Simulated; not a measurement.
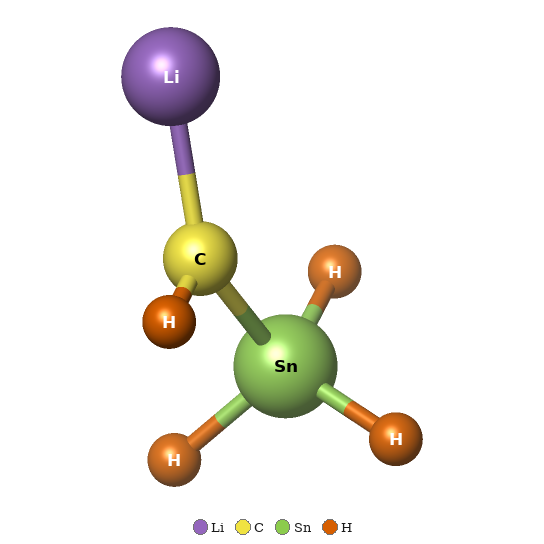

The species has charge +1 and is a spin singlet. The geometry was computed by an optimisation with PBE0-D4/def2-TZVP. No frequency run is at hand to confirm it as a minimum. Method: RKS r2SCAN-D4/def2-TZVPP, core potentials on Sn.

What does the calculation give?

The species is CH4LiSn(+) (`[Li][CH+][SnH3]`).
- dispersion correction: −2.1 kJ/mol

Timing: the r2SCAN-D4/def2-TZVPP run behind this (7 atoms in its input) took 3.2 s of wall time on 2 threads of Arm Neoverse V1. The host was shared with other jobs. The program was a development build.
